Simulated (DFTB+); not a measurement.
Run report: CHP, geometry relaxation

CHP (methylidynephosphane), computed with DFTB2, R-SCC (DFTB+ 25.1).

The geometry comes from this level: GFN2-xTB.

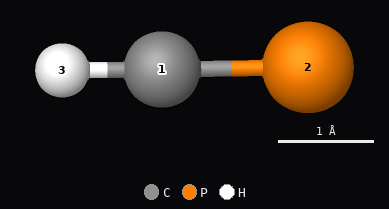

*The starting structure (ball-and-stick view, seen at a tilt; atoms are numbered from 1 in the order of the input).*

Bond lengths as drawn: C–H 1.06 Å and C–P 1.55 Å.

Summary

- outcome: converged
- Mermin free energy: −3.826382 hartree
- basis functions: 14
- largest force: 0.018 eV/Å
- HOMO: −7.34 eV
- LUMO: −3.23 eV
- dipole moment: 0.36 D
- hardware: 1 thread of Intel Xeon (Sapphire Rapids), 32 GiB of memory available, shared host
- peak memory: 0.072 GiB

Remarks

Settings chosen away from the usual ones: optimiser.

Input (dftb_in.hsd)
```
Geometry = GenFormat {
  <<< "start.gen"
}

Driver = GeometryOptimisation {
  Optimiser = Rational {}
  MaxSteps = 100
  Convergence = {
    GradElem = 0.001
  }
  AppendGeometries = Yes
}

Hamiltonian = DFTB {
  SCC = Yes
  SlaterKosterFiles = Type2FileNames {
    Prefix = "slakos/"
    Separator = ""
    Suffix = ".spl"
    LowerCaseTypeName = Yes
  }
  MaxAngularMomentum = {
    C = "p"
    P = "d"
    H = "s"
  }
  Charge = 0
}

Analysis = {
  PrintForces = Yes
}

Options = {
  WriteResultsTag = Yes
}

InputVersion = 25.1
```

File start.gen
```
3 C
C P H
   1  1     -0.137100      0.059840     -0.066440
   2  2      1.149220     -0.512680      0.574210
   3  3     -1.012120      0.452840     -0.507770
```

Run as:
```bash
dftb+ > output.log
```

The program's output
```
|  DFTB+ development version (commit: a23bfb2)

Reading input file 'dftb_in.hsd'
Parser version: 14

--------------------------------------------------------------------------------
Reading SK-files:
./slakos/cc.spl
./slakos/cp.spl
./slakos/ch.spl
./slakos/pp.spl
./slakos/ph.spl
./slakos/hh.spl
Done.

Processed input in HSD format written to 'dftb_pin.hsd'

Starting initialization...
--------------------------------------------------------------------------------
OpenMP threads:              1
Chosen random seed:          2138667204
Current stacksize:           unlimited
Mode:                        Geometry optimisation relaxation
Self consistent charges:     Yes
SCC-tolerance:                 0.100000E-04
Max. scc iterations:                    100
Shell resolved Hubbard:      No
Spin polarisation:           No
Nr. of up electrons:             5.000000
Nr. of down electrons:           5.000000
Periodic boundaries:         No
Electronic solver:           Relatively robust
Mixer:                       Broyden mixer
Mixing parameter:                  0.200000
Nr. of chrg. vec. in memory:            100
Max. SCC-cycles:                        100
Max. nr. of geometry steps:             100
Electronic temperature:              0.100000E-07 H      0.272114E-06 eV
Initial charges:             Set automatically (system chrg:   0.000E+00)
Included shells:             C:  s, p
                             P:  s, p, d
                             H:  s
Extra options:
                             Mulliken analysis
                             Force calculation
Force type                   original

--------------------------------------------------------------------------------

***  Geometry step: 0

 iSCC Total electronic   Diff electronic      SCC error
    1   -0.39459529E+01    0.00000000E+00    0.35186745E+00
    2   -0.39476537E+01   -0.39459529E+01    0.20069150E+00
    3   -0.39481404E+01   -0.17007760E-02    0.60263650E-01
    4   -0.39482593E+01   -0.48669665E-03    0.32951206E-03
    5   -0.39482594E+01   -0.11896196E-03    0.71667846E-06

Total Energy:                       -3.8257969118 H         -104.1052 eV
Extrapolated to 0K:                 -3.8257969118 H         -104.1052 eV
Total Mermin free energy:           -3.8257969118 H         -104.1052 eV
Force related energy:               -3.8257969118 H         -104.1052 eV

total energy  -3.8257969E+00 H       energy change -3.8257969E+00 H
gradient norm  3.7368491E-02 H/a0    max. gradient  2.4856990E-02 H/a0
step length    0.0000000E+00 a0      max. step      0.0000000E+00 a0

--------------------------------------------------------------------------------

***  Geometry step: 1

 iSCC Total electronic   Diff electronic      SCC error
    1   -0.39554736E+01    0.00000000E+00    0.47138672E-02
    2   -0.39554753E+01   -0.72142829E-02    0.33521713E-02
    3   -0.39554756E+01   -0.16654449E-05    0.21868008E-02
    4   -0.39554757E+01   -0.31856526E-06    0.18249194E-06

Total Energy:                       -3.8261551820 H         -104.1150 eV
Extrapolated to 0K:                 -3.8261551820 H         -104.1150 eV
Total Mermin free energy:           -3.8261551820 H         -104.1150 eV
Force related energy:               -3.8261551820 H         -104.1150 eV

total energy  -3.8261552E+00 H       energy change -3.5827021E-04 H
gradient norm  2.4626987E-02 H/a0    max. gradient  1.4602241E-02 H/a0
step length    3.7316454E-02 a0      max. step      2.4822376E-02 a0

--------------------------------------------------------------------------------

***  Geometry step: 2

 iSCC Total electronic   Diff electronic      SCC error
    1   -0.39498171E+01    0.00000000E+00    0.25371141E-02
    2   -0.39498176E+01    0.56586258E-02    0.11171111E-02
    3   -0.39498177E+01   -0.52646013E-06    0.72334952E-03
    4   -0.39498177E+01   -0.66930275E-07    0.64103042E-07

Total Energy:                       -3.8263560191 H         -104.1204 eV
Extrapolated to 0K:                 -3.8263560191 H         -104.1204 eV
Total Mermin free energy:           -3.8263560191 H         -104.1204 eV
Force related energy:               -3.8263560191 H         -104.1204 eV

total energy  -3.8263560E+00 H       energy change -2.0083707E-04 H
gradient norm  5.0361011E-03 H/a0    max. gradient  3.1873592E-03 H/a0
step length    1.4299346E-02 a0      max. step      9.1348234E-03 a0

--------------------------------------------------------------------------------

***  Geometry step: 3

 iSCC Total electronic   Diff electronic      SCC error
    1   -0.39477083E+01    0.00000000E+00    0.76109557E-03
    2   -0.39477083E+01    0.21094180E-02    0.22610893E-03
    3   -0.39477083E+01   -0.41366608E-07    0.42819885E-04
    4   -0.39477083E+01   -0.42186112E-08    0.51802198E-08

Total Energy:                       -3.8263782139 H         -104.1210 eV
Extrapolated to 0K:                 -3.8263782139 H         -104.1210 eV
Total Mermin free energy:           -3.8263782139 H         -104.1210 eV
Force related energy:               -3.8263782139 H         -104.1210 eV

total energy  -3.8263782E+00 H       energy change -2.2194834E-05 H
gradient norm  1.8106358E-03 H/a0    max. gradient  1.2657477E-03 H/a0
step length    6.9796626E-03 a0      max. step      4.1244618E-03 a0

--------------------------------------------------------------------------------

***  Geometry step: 4

 iSCC Total electronic   Diff electronic      SCC error
    1   -0.39469716E+01    0.00000000E+00    0.30477721E-03
    2   -0.39469716E+01    0.73678435E-03    0.13743318E-03
    3   -0.39469716E+01   -0.30378495E-08    0.38216034E-04
    4   -0.39469716E+01   -0.37139225E-09    0.37858783E-09

Total Energy:                       -3.8263815032 H         -104.1211 eV
Extrapolated to 0K:                 -3.8263815032 H         -104.1211 eV
Total Mermin free energy:           -3.8263815032 H         -104.1211 eV
Force related energy:               -3.8263815032 H         -104.1211 eV

total energy  -3.8263815E+00 H       energy change -3.2892624E-06 H
gradient norm  4.3000164E-04 H/a0    max. gradient  3.4742902E-04 H/a0
step length    3.5746067E-03 a0      max. step      2.4817265E-03 a0

Geometry converged

--------------------------------------------------------------------------------
--------------------------------------------------------------------------------
SCC                                    +       0.01 ( 76.6%)       0.04 ( 94.6%)
--------------------------------------------------------------------------------
Missing                                +       0.00 ( 23.4%)       0.00 (  5.4%)
Total                                  =       0.01 (100.0%)       0.04 (100.0%)
--------------------------------------------------------------------------------
```

Trajectory as extended XYZ (Å, eV, eV/Å), 5 frames, from step=0 to step=4
```
3
Properties=species:S:1:pos:R:3 step=0 energy=-104.10524
C    -0.1371    0.0598   -0.0664
P     1.1492   -0.5127    0.5742
H    -1.0121    0.4528   -0.5078
3
Properties=species:S:1:pos:R:3 step=1 energy=-104.11499
C    -0.1240    0.0540   -0.0600
P     1.1451   -0.5109    0.5722
H    -1.0211    0.4568   -0.5122
3
Properties=species:S:1:pos:R:3 step=2 energy=-104.12045
C    -0.1278    0.0558   -0.0619
P     1.1499   -0.5131    0.5746
H    -1.0221    0.4573   -0.5127
3
Properties=species:S:1:pos:R:3 step=3 energy=-104.12106
C    -0.1278    0.0559   -0.0621
P     1.1521   -0.5141    0.5758
H    -1.0243    0.4582   -0.5137
3
Properties=species:S:1:pos:R:3 step=4 energy=-104.12114
C    -0.1273    0.0558   -0.0620
P     1.1529   -0.5145    0.5763
H    -1.0256    0.4587   -0.5143
```

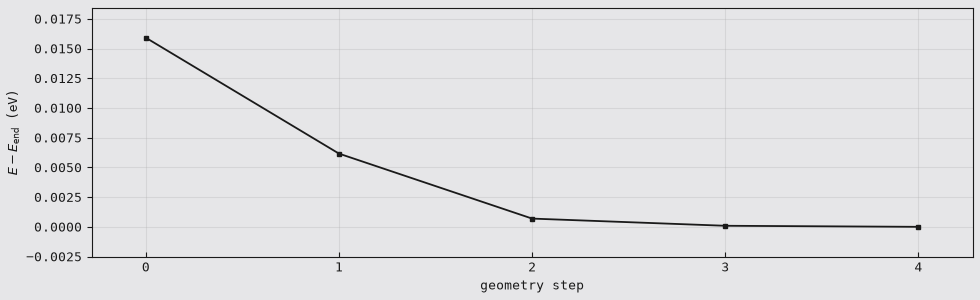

*Progress of the relaxation, step by step (steps are counted from 0).*

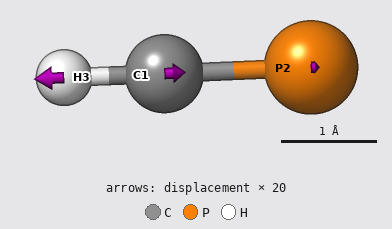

*The starting structure with the displacements as pink arrows, magnified 20 times (ball-and-stick view, seen at a tilt). The two geometries are laid on each other by the best rigid fit.*

The largest move after the best rigid fit is that of H3, 0.016 Å. Largest moves by element: H 0.016 Å, C 0.011 Å, P 0.005 Å. Among the contacts that change: C1–H3 1.056 → 1.083 Å, C1–P2 1.547 → 1.540 Å. Over 4 geometry steps the energy falls by 0.016 eV. (Atoms are counted from 1 in the order of the input.)

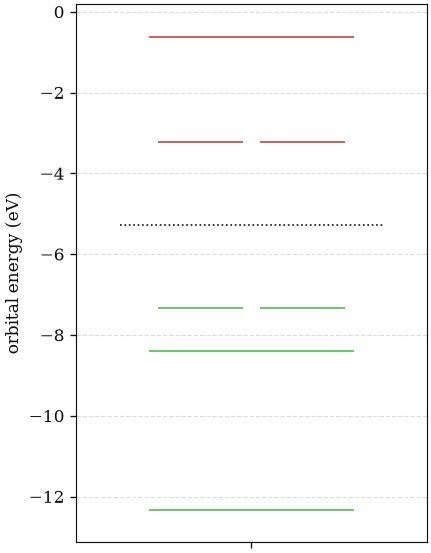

*Orbital energies near the frontier; the dotted line parts filled from empty levels, and levels within 0.02 eV of each other stand side by side.*

Highest filled −7.34 eV, lowest empty −3.23 eV, 4.11 eV apart.

The DFTB+ run behind this (3 atoms in its input) took 0.1 s of wall time on one thread of Intel Xeon Platinum 8488C (Sapphire Rapids). The machine was shared, so the time is rough.
